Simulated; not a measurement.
# CH8ClNOSi: molecular dynamics (part 1 of 5)

The run: molecular dynamics of CH8ClNOSi. Method and program: UKS revPBE-D4/STO-3G.

It belongs to a series of runs on one base structure; here: dynamics from the start. Figures and captions count atoms from 1; the log counts them from 0 in places.

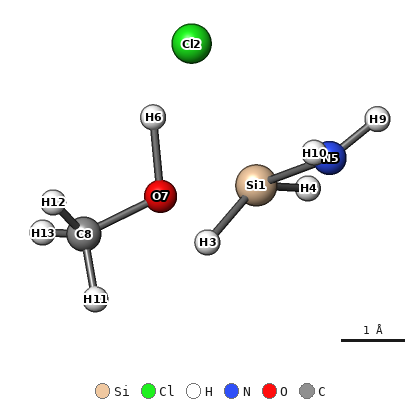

Fig. 1: The starting structure (ball-and-stick view, seen at a tilt; atoms are numbered from 1 in the order of the input). Bond lengths as drawn: C–H 1.09 Å, C–O 1.40 Å, H–N 1.01 Å, H–O 1.27 Å, H–Si 1.45 to 1.46 Å and N–Si 1.72 Å.

## Input file
```yaml
crystal:
  periodic: [false, false, false]
  atoms:
    - { symbol: Si, position_ang: [-0.2535, -0.9253, -0.0269] }
    - { symbol: Cl, position_ang: [-0.1766, 0.1826, 2.2025] }
    - { symbol: H, position_ang: [-1.0012, -0.153, -1.0087] }
    - { symbol: H, position_ang: [0.9134, -1.7842, 0.0199] }
    - { symbol: "N", position_ang: [-1.5007, -2.0393, 0.382] }
    - { symbol: H, position_ang: [1.052, 0.7185, 1.0727] }
    - { symbol: O, position_ang: [1.1914, 0.5511, -0.1766] }
    - { symbol: C, position_ang: [0.9436, 1.7609, -0.8379] }
    - { symbol: H, position_ang: [-1.3482, -2.7866, 1.0394] }
    - { symbol: H, position_ang: [-2.4688, -1.7605, 0.4029] }
    - { symbol: H, position_ang: [0.7195, 1.5484, -1.8848] }
    - { symbol: H, position_ang: [0.0966, 2.2942, -0.3982] }
    - { symbol: H, position_ang: [1.8325, 2.3932, -0.7864] }
magnetization:
  spin_polarized: true
basis:
  gaussian: { orbitals: STO-3G }
hamiltonian:
  xc: revpbe
  dispersion: d4
md:
  timestep: 0.5
  n_steps: 150
  ensemble: nve
  temperature: 300.0
  initial_velocities: maxwell_boltzmann
  seed: 607753
```

Machine: 1 thread of Arm Neoverse V1, 24 GiB of memory available, shared host.

Run as:
```bash
dft run input.yaml --threads 1 --pin off --max-ram 2048MiB --backend cpu --events-out ev --progress --plain --runs-dir out
```

## What the program printed
```
Engine: dft, aarch64-unknown-linux-gnu
Functional definition: revPBE
  parameter kappa = 1.245
  parameter beta = 0.06672455060314922
  exchange = pbe_x(kappa = kappa, mu = beta*pi^2/3)
  correlation = pbe_c(beta = beta)
578 factors; integrals over basis functions are off by at most 1.4e-5 eV
mean field evaluation 1: about -24807.3319 eV, gradient 2.1e1 eV
mean field evaluation 2: about -24794.5642 eV, gradient 5.1e1 eV
mean field evaluation 4: about -24810.6636 eV, gradient 2.0e0 eV
mean field evaluation 8: about -24810.6062 eV, gradient 3.3e-2 eV
mean field -24810.60623639 eV, -911.7729619543 hartree, gradient 2.2e-5 eV, S^2 0.000000; 0 other end points of the search recorded, 0 dependent functions left out
the calculation of the forces begins
reference -24810.60627008 eV, -911.7729631925 hartree; 30, 30 occupied and 11, 11 virtual orbitals, 578 factors
md step     0: t =     0.00 fs  T =   300.0 K  F+E_penalty+E_count = -24811.45745218 eV  E_kin = 0.426558 eV  conserved = -24811.03089419 eV  (25 SCF iters)
these checks for a lower state are left out or cut short: starts, cluster_reference, orbital_swaps, neighbouring_geometries, increment
578 factors; integrals over basis functions are off by at most 1.5e-5 eV
mean field evaluation 16: about -24810.6923 eV, gradient 4.0e-1 eV
mean field -24810.60415269 eV, -911.7728853799 hartree, gradient 9.6e-6 eV, S^2 0.000000; 0 other end points of the search recorded, 0 dependent functions left out
the calculation of the forces begins
reference -24810.60418642 eV, -911.7728866193 hartree; 30, 30 occupied and 11, 11 virtual orbitals, 578 factors
md step     1: t =     0.50 fs  T =   298.0 K  F+E_penalty+E_count = -24811.45442517 eV  E_kin = 0.423781 eV  conserved = -24811.03064367 eV  (23 SCF iters, 3 dispersion substeps)
[... from here on the SCF iterations and repeated set-up lines of each step are left out, up to the last step ...]
md step     2: t =     1.00 fs  T =   329.0 K  F+E_penalty+E_count = -24811.49897222 eV  E_kin = 0.467778 eV  conserved = -24811.03119380 eV  (28 SCF iters, 3 dispersion substeps)
md step     3: t =     1.50 fs  T =   387.0 K  F+E_penalty+E_count = -24811.58253841 eV  E_kin = 0.550249 eV  conserved = -24811.03228985 eV  (28 SCF iters, 3 dispersion substeps)
md step     4: t =     2.00 fs  T =   460.3 K  F+E_penalty+E_count = -24811.68793509 eV  E_kin = 0.654431 eV  conserved = -24811.03350411 eV  (27 SCF iters, 3 dispersion substeps)
md step     5: t =     2.50 fs  T =   535.5 K  F+E_penalty+E_count = -24811.79589010 eV  E_kin = 0.761360 eV  conserved = -24811.03453022 eV  (28 SCF iters, 3 dispersion substeps)
md step     6: t =     3.00 fs  T =   601.1 K  F+E_penalty+E_count = -24811.88999610 eV  E_kin = 0.854653 eV  conserved = -24811.03534282 eV  (28 SCF iters, 3 dispersion substeps)
md step     7: t =     3.50 fs  T =   648.1 K  F+E_penalty+E_count = -24811.95765426 eV  E_kin = 0.921542 eV  conserved = -24811.03611183 eV  (29 SCF iters, 3 dispersion substeps)
md step     8: t =     4.00 fs  T =   669.0 K  F+E_penalty+E_count = -24811.98818390 eV  E_kin = 0.951257 eV  conserved = -24811.03692715 eV  (27 SCF iters, 3 dispersion substeps)
md step     9: t =     4.50 fs  T =   657.4 K  F+E_penalty+E_count = -24811.97218793 eV  E_kin = 0.934749 eV  conserved = -24811.03743914 eV  (27 SCF iters, 3 dispersion substeps)
md step    10: t =     5.00 fs  T =   612.2 K  F+E_penalty+E_count = -24811.90714939 eV  E_kin = 0.870415 eV  conserved = -24811.03673402 eV  (27 SCF iters, 3 dispersion substeps)
md step    11: t =     5.50 fs  T =   545.8 K  F+E_penalty+E_count = -24811.81006922 eV  E_kin = 0.775991 eV  conserved = -24811.03407833 eV  (28 SCF iters, 3 dispersion substeps)
md step    12: t =     6.00 fs  T =   488.7 K  F+E_penalty+E_count = -24811.72546176 eV  E_kin = 0.694914 eV  conserved = -24811.03054783 eV  (29 SCF iters, 3 dispersion substeps)
md step    13: t =     6.50 fs  T =   476.7 K  F+E_penalty+E_count = -24811.70698184 eV  E_kin = 0.677749 eV  conserved = -24811.02923249 eV  (29 SCF iters, 3 dispersion substeps)
md step    14: t =     7.00 fs  T =   521.6 K  F+E_penalty+E_count = -24811.77354206 eV  E_kin = 0.741711 eV  conserved = -24811.03183131 eV  (30 SCF iters, 3 dispersion substeps)
md step    15: t =     7.50 fs  T =   598.1 K  F+E_penalty+E_count = -24811.88654431 eV  E_kin = 0.850454 eV  conserved = -24811.03608993 eV  (30 SCF iters, 3 dispersion substeps)
md step    16: t =     8.00 fs  T =   662.8 K  F+E_penalty+E_count = -24811.98105967 eV  E_kin = 0.942413 eV  conserved = -24811.03864699 eV  (30 SCF iters, 3 dispersion substeps)
md step    17: t =     8.50 fs  T =   686.2 K  F+E_penalty+E_count = -24812.01419708 eV  E_kin = 0.975746 eV  conserved = -24811.03845107 eV  (26 SCF iters, 3 dispersion substeps)
md step    18: t =     9.00 fs  T =   665.8 K  F+E_penalty+E_count = -24811.98319147 eV  E_kin = 0.946645 eV  conserved = -24811.03654627 eV  (29 SCF iters, 3 dispersion substeps)
md step    19: t =     9.50 fs  T =   617.5 K  F+E_penalty+E_count = -24811.91238891 eV  E_kin = 0.877985 eV  conserved = -24811.03440419 eV  (28 SCF iters, 3 dispersion substeps)
md step    20: t =    10.00 fs  T =   561.8 K  F+E_penalty+E_count = -24811.83179795 eV  E_kin = 0.798831 eV  conserved = -24811.03296661 eV  (29 SCF iters, 3 dispersion substeps)
md step    21: t =    10.50 fs  T =   513.3 K  F+E_penalty+E_count = -24811.76236201 eV  E_kin = 0.729908 eV  conserved = -24811.03245418 eV  (29 SCF iters, 3 dispersion substeps)
md step    22: t =    11.00 fs  T =   477.7 K  F+E_penalty+E_count = -24811.71177915 eV  E_kin = 0.679205 eV  conserved = -24811.03257434 eV  (30 SCF iters, 3 dispersion substeps)
md step    23: t =    11.50 fs  T =   453.9 K  F+E_penalty+E_count = -24811.67821508 eV  E_kin = 0.645321 eV  conserved = -24811.03289396 eV  (30 SCF iters, 3 dispersion substeps)
md step    24: t =    12.00 fs  T =   438.5 K  F+E_penalty+E_count = -24811.65658004 eV  E_kin = 0.623464 eV  conserved = -24811.03311612 eV  (30 SCF iters, 3 dispersion substeps)
md step    25: t =    12.50 fs  T =   429.0 K  F+E_penalty+E_count = -24811.64311530 eV  E_kin = 0.609973 eV  conserved = -24811.03314260 eV  (29 SCF iters, 3 dispersion substeps)
md step    26: t =    13.00 fs  T =   424.8 K  F+E_penalty+E_count = -24811.63708336 eV  E_kin = 0.604073 eV  conserved = -24811.03301009 eV  (30 SCF iters, 3 dispersion substeps)
md step    27: t =    13.50 fs  T =   427.2 K  F+E_penalty+E_count = -24811.64029354 eV  E_kin = 0.607452 eV  conserved = -24811.03284156 eV  (30 SCF iters, 3 dispersion substeps)
md step    28: t =    14.00 fs  T =   437.7 K  F+E_penalty+E_count = -24811.65521364 eV  E_kin = 0.622386 eV  conserved = -24811.03282786 eV  (29 SCF iters, 3 dispersion substeps)
md step    29: t =    14.50 fs  T =   456.4 K  F+E_penalty+E_count = -24811.68206910 eV  E_kin = 0.648878 eV  conserved = -24811.03319096 eV  (28 SCF iters, 3 dispersion substeps)
md step    30: t =    15.00 fs  T =   479.3 K  F+E_penalty+E_count = -24811.71562826 eV  E_kin = 0.681539 eV  conserved = -24811.03408881 eV  (28 SCF iters, 3 dispersion substeps)
md step    31: t =    15.50 fs  T =   497.8 K  F+E_penalty+E_count = -24811.74323451 eV  E_kin = 0.707802 eV  conserved = -24811.03543215 eV  (29 SCF iters, 3 dispersion substeps)
md step    32: t =    16.00 fs  T =   499.4 K  F+E_penalty+E_count = -24811.74670825 eV  E_kin = 0.710024 eV  conserved = -24811.03668458 eV  (29 SCF iters, 3 dispersion substeps)
md step    33: t =    16.50 fs  T =   474.0 K  F+E_penalty+E_count = -24811.71080864 eV  E_kin = 0.673947 eV  conserved = -24811.03686168 eV  (29 SCF iters, 3 dispersion substeps)
md step    34: t =    17.00 fs  T =   423.6 K  F+E_penalty+E_count = -24811.63745355 eV  E_kin = 0.602280 eV  conserved = -24811.03517397 eV  (29 SCF iters, 3 dispersion substeps)
md step    35: t =    17.50 fs  T =   368.1 K  F+E_penalty+E_count = -24811.55561557 eV  E_kin = 0.523350 eV  conserved = -24811.03226542 eV  (28 SCF iters, 3 dispersion substeps)
md step    36: t =    18.00 fs  T =   337.3 K  F+E_penalty+E_count = -24811.51003041 eV  E_kin = 0.479587 eV  conserved = -24811.03044385 eV  (30 SCF iters, 3 dispersion substeps)
md step    37: t =    18.50 fs  T =   349.2 K  F+E_penalty+E_count = -24811.52793409 eV  E_kin = 0.496566 eV  conserved = -24811.03136791 eV  (30 SCF iters, 3 dispersion substeps)
md step    38: t =    19.00 fs  T =   395.3 K  F+E_penalty+E_count = -24811.59601498 eV  E_kin = 0.562046 eV  conserved = -24811.03396920 eV  (30 SCF iters, 3 dispersion substeps)
md step    39: t =    19.50 fs  T =   449.2 K  F+E_penalty+E_count = -24811.67474349 eV  E_kin = 0.638718 eV  conserved = -24811.03602515 eV  (28 SCF iters, 3 dispersion substeps)
md step    40: t =    20.00 fs  T =   487.7 K  F+E_penalty+E_count = -24811.72999569 eV  E_kin = 0.693399 eV  conserved = -24811.03659669 eV  (30 SCF iters, 3 dispersion substeps)
md step    41: t =    20.50 fs  T =   501.1 K  F+E_penalty+E_count = -24811.74859914 eV  E_kin = 0.712514 eV  conserved = -24811.03608561 eV  (30 SCF iters, 3 dispersion substeps)
md step    42: t =    21.00 fs  T =   491.8 K  F+E_penalty+E_count = -24811.73444594 eV  E_kin = 0.699300 eV  conserved = -24811.03514556 eV  (30 SCF iters, 3 dispersion substeps)
md step    43: t =    21.50 fs  T =   467.8 K  F+E_penalty+E_count = -24811.69930154 eV  E_kin = 0.665112 eV  conserved = -24811.03418952 eV  (30 SCF iters, 3 dispersion substeps)
md step    44: t =    22.00 fs  T =   438.1 K  F+E_penalty+E_count = -24811.65632348 eV  E_kin = 0.622913 eV  conserved = -24811.03340998 eV  (29 SCF iters, 3 dispersion substeps)
md step    45: t =    22.50 fs  T =   410.7 K  F+E_penalty+E_count = -24811.61676787 eV  E_kin = 0.583913 eV  conserved = -24811.03285534 eV  (30 SCF iters, 3 dispersion substeps)
md step    46: t =    23.00 fs  T =   391.4 K  F+E_penalty+E_count = -24811.58894857 eV  E_kin = 0.556480 eV  conserved = -24811.03246869 eV  (30 SCF iters, 3 dispersion substeps)
md step    47: t =    23.50 fs  T =   384.5 K  F+E_penalty+E_count = -24811.57881638 eV  E_kin = 0.546651 eV  conserved = -24811.03216528 eV  (30 SCF iters, 3 dispersion substeps)
md step    48: t =    24.00 fs  T =   393.2 K  F+E_penalty+E_count = -24811.59100767 eV  E_kin = 0.559077 eV  conserved = -24811.03193058 eV  (29 SCF iters, 3 dispersion substeps)
md step    49: t =    24.50 fs  T =   420.0 K  F+E_penalty+E_count = -24811.62898387 eV  E_kin = 0.597128 eV  conserved = -24811.03185539 eV  (30 SCF iters, 3 dispersion substeps)
md step    50: t =    25.00 fs  T =   465.3 K  F+E_penalty+E_count = -24811.69364898 eV  E_kin = 0.661535 eV  conserved = -24811.03211366 eV  (30 SCF iters, 3 dispersion substeps)
md step    51: t =    25.50 fs  T =   526.0 K  F+E_penalty+E_count = -24811.78076627 eV  E_kin = 0.747860 eV  conserved = -24811.03290579 eV  (30 SCF iters, 3 dispersion substeps)
md step    52: t =    26.00 fs  T =   593.4 K  F+E_penalty+E_count = -24811.87811416 eV  E_kin = 0.843740 eV  conserved = -24811.03437408 eV  (29 SCF iters, 3 dispersion substeps)
md step    53: t =    26.50 fs  T =   652.2 K  F+E_penalty+E_count = -24811.96382922 eV  E_kin = 0.927378 eV  conserved = -24811.03645100 eV  (27 SCF iters, 3 dispersion substeps)
md step    54: t =    27.00 fs  T =   682.1 K  F+E_penalty+E_count = -24812.00837194 eV  E_kin = 0.969788 eV  conserved = -24811.03858356 eV  (27 SCF iters, 3 dispersion substeps)
md step    55: t =    27.50 fs  T =   664.3 K  F+E_penalty+E_count = -24811.98396374 eV  E_kin = 0.944473 eV  conserved = -24811.03949117 eV  (28 SCF iters, 3 dispersion substeps)
md step    56: t =    28.00 fs  T =   595.2 K  F+E_penalty+E_count = -24811.88395389 eV  E_kin = 0.846333 eV  conserved = -24811.03762042 eV  (27 SCF iters, 3 dispersion substeps)
md step    57: t =    28.50 fs  T =   499.7 K  F+E_penalty+E_count = -24811.74356561 eV  E_kin = 0.710540 eV  conserved = -24811.03302518 eV  (29 SCF iters, 3 dispersion substeps)
md step    58: t =    29.00 fs  T =   426.1 K  F+E_penalty+E_count = -24811.63496095 eV  E_kin = 0.605912 eV  conserved = -24811.02904877 eV  (28 SCF iters, 3 dispersion substeps)
md step    59: t =    29.50 fs  T =   413.5 K  F+E_penalty+E_count = -24811.61749172 eV  E_kin = 0.587923 eV  conserved = -24811.02956872 eV  (28 SCF iters, 3 dispersion substeps)
md step    60: t =    30.00 fs  T =   457.3 K  F+E_penalty+E_count = -24811.68414570 eV  E_kin = 0.650280 eV  conserved = -24811.03386614 eV  (28 SCF iters, 3 dispersion substeps)
md step    61: t =    30.50 fs  T =   515.7 K  F+E_penalty+E_count = -24811.77107872 eV  E_kin = 0.733304 eV  conserved = -24811.03777475 eV  (27 SCF iters, 3 dispersion substeps)
md step    62: t =    31.00 fs  T =   546.5 K  F+E_penalty+E_count = -24811.81595492 eV  E_kin = 0.777109 eV  conserved = -24811.03884639 eV  (27 SCF iters, 3 dispersion substeps)
md step    63: t =    31.50 fs  T =   533.6 K  F+E_penalty+E_count = -24811.79620550 eV  E_kin = 0.758649 eV  conserved = -24811.03755676 eV  (27 SCF iters, 3 dispersion substeps)
md step    64: t =    32.00 fs  T =   485.5 K  F+E_penalty+E_count = -24811.72571418 eV  E_kin = 0.690298 eV  conserved = -24811.03541659 eV  (27 SCF iters, 3 dispersion substeps)
md step    65: t =    32.50 fs  T =   422.1 K  F+E_penalty+E_count = -24811.63373958 eV  E_kin = 0.600207 eV  conserved = -24811.03353263 eV  (29 SCF iters, 3 dispersion substeps)
md step    66: t =    33.00 fs  T =   362.6 K  F+E_penalty+E_count = -24811.54783410 eV  E_kin = 0.515543 eV  conserved = -24811.03229159 eV  (29 SCF iters, 3 dispersion substeps)
md step    67: t =    33.50 fs  T =   320.2 K  F+E_penalty+E_count = -24811.48689032 eV  E_kin = 0.455280 eV  conserved = -24811.03160992 eV  (29 SCF iters, 3 dispersion substeps)
md step    68: t =    34.00 fs  T =   302.6 K  F+E_penalty+E_count = -24811.46151160 eV  E_kin = 0.430230 eV  conserved = -24811.03128182 eV  (29 SCF iters, 3 dispersion substeps)
md step    69: t =    34.50 fs  T =   313.3 K  F+E_penalty+E_count = -24811.47670591 eV  E_kin = 0.445489 eV  conserved = -24811.03121718 eV  (28 SCF iters, 3 dispersion substeps)
md step    70: t =    35.00 fs  T =   352.8 K  F+E_penalty+E_count = -24811.53317557 eV  E_kin = 0.501688 eV  conserved = -24811.03148715 eV  (29 SCF iters, 3 dispersion substeps)
md step    71: t =    35.50 fs  T =   417.7 K  F+E_penalty+E_count = -24811.62622544 eV  E_kin = 0.593979 eV  conserved = -24811.03224629 eV  (28 SCF iters, 3 dispersion substeps)
md step    72: t =    36.00 fs  T =   499.3 K  F+E_penalty+E_count = -24811.74353414 eV  E_kin = 0.709927 eV  conserved = -24811.03360666 eV  (29 SCF iters, 3 dispersion substeps)
md step    73: t =    36.50 fs  T =   582.6 K  F+E_penalty+E_count = -24811.86383665 eV  E_kin = 0.828331 eV  conserved = -24811.03550517 eV  (27 SCF iters, 3 dispersion substeps)
md step    74: t =    37.00 fs  T =   647.8 K  F+E_penalty+E_count = -24811.95859362 eV  E_kin = 0.921057 eV  conserved = -24811.03753702 eV  (27 SCF iters, 3 dispersion substeps)
md step    75: t =    37.50 fs  T =   675.3 K  F+E_penalty+E_count = -24811.99896460 eV  E_kin = 0.960149 eV  conserved = -24811.03881600 eV  (27 SCF iters, 3 dispersion substeps)
md step    76: t =    38.00 fs  T =   655.0 K  F+E_penalty+E_count = -24811.96955100 eV  E_kin = 0.931378 eV  conserved = -24811.03817325 eV  (26 SCF iters, 3 dispersion substeps)
md step    77: t =    38.50 fs  T =   597.7 K  F+E_penalty+E_count = -24811.88494476 eV  E_kin = 0.849818 eV  conserved = -24811.03512635 eV  (27 SCF iters, 3 dispersion substeps)
md step    78: t =    39.00 fs  T =   536.7 K  F+E_penalty+E_count = -24811.79439958 eV  E_kin = 0.763164 eV  conserved = -24811.03123547 eV  (27 SCF iters, 3 dispersion substeps)
md step    79: t =    39.50 fs  T =   511.5 K  F+E_penalty+E_count = -24811.75691579 eV  E_kin = 0.727243 eV  conserved = -24811.02967306 eV  (27 SCF iters, 3 dispersion substeps)
md step    80: t =    40.00 fs  T =   537.2 K  F+E_penalty+E_count = -24811.79579450 eV  E_kin = 0.763891 eV  conserved = -24811.03190309 eV  (27 SCF iters, 3 dispersion substeps)
md step    81: t =    40.50 fs  T =   592.6 K  F+E_penalty+E_count = -24811.87835113 eV  E_kin = 0.842600 eV  conserved = -24811.03575125 eV  (27 SCF iters, 3 dispersion substeps)
md step    82: t =    41.00 fs  T =   638.5 K  F+E_penalty+E_count = -24811.94600685 eV  E_kin = 0.907898 eV  conserved = -24811.03810933 eV  (28 SCF iters, 3 dispersion substeps)
md step    83: t =    41.50 fs  T =   648.0 K  F+E_penalty+E_count = -24811.95935782 eV  E_kin = 0.921415 eV  conserved = -24811.03794270 eV  (28 SCF iters, 3 dispersion substeps)
md step    84: t =    42.00 fs  T =   618.6 K  F+E_penalty+E_count = -24811.91579653 eV  E_kin = 0.879611 eV  conserved = -24811.03618510 eV  (27 SCF iters, 3 dispersion substeps)
md step    85: t =    42.50 fs  T =   565.3 K  F+E_penalty+E_count = -24811.83796737 eV  E_kin = 0.803759 eV  conserved = -24811.03420802 eV  (28 SCF iters, 3 dispersion substeps)
md step    86: t =    43.00 fs  T =   507.1 K  F+E_penalty+E_count = -24811.75386124 eV  E_kin = 0.721020 eV  conserved = -24811.03284126 eV  (28 SCF iters, 3 dispersion substeps)
md step    87: t =    43.50 fs  T =   458.2 K  F+E_penalty+E_count = -24811.68372748 eV  E_kin = 0.651498 eV  conserved = -24811.03222901 eV  (28 SCF iters, 3 dispersion substeps)
md step    88: t =    44.00 fs  T =   425.4 K  F+E_penalty+E_count = -24811.63694984 eV  E_kin = 0.604812 eV  conserved = -24811.03213767 eV  (28 SCF iters, 3 dispersion substeps)
md step    89: t =    44.50 fs  T =   409.7 K  F+E_penalty+E_count = -24811.61489838 eV  E_kin = 0.582597 eV  conserved = -24811.03230170 eV  (30 SCF iters, 3 dispersion substeps)
md step    90: t =    45.00 fs  T =   409.4 K  F+E_penalty+E_count = -24811.61470291 eV  E_kin = 0.582111 eV  conserved = -24811.03259234 eV  (29 SCF iters, 3 dispersion substeps)
md step    91: t =    45.50 fs  T =   420.8 K  F+E_penalty+E_count = -24811.63133681 eV  E_kin = 0.598349 eV  conserved = -24811.03298811 eV  (30 SCF iters, 3 dispersion substeps)
md step    92: t =    46.00 fs  T =   439.4 K  F+E_penalty+E_count = -24811.65821091 eV  E_kin = 0.624739 eV  conserved = -24811.03347224 eV  (30 SCF iters, 3 dispersion substeps)
```

Run time: the revPBE-D4/STO-3G dynamics run behind this (13 atoms in its input) took 10 min of wall time on one thread of Arm Neoverse V1. The machine was shared, so the time is rough. The program was a development build.
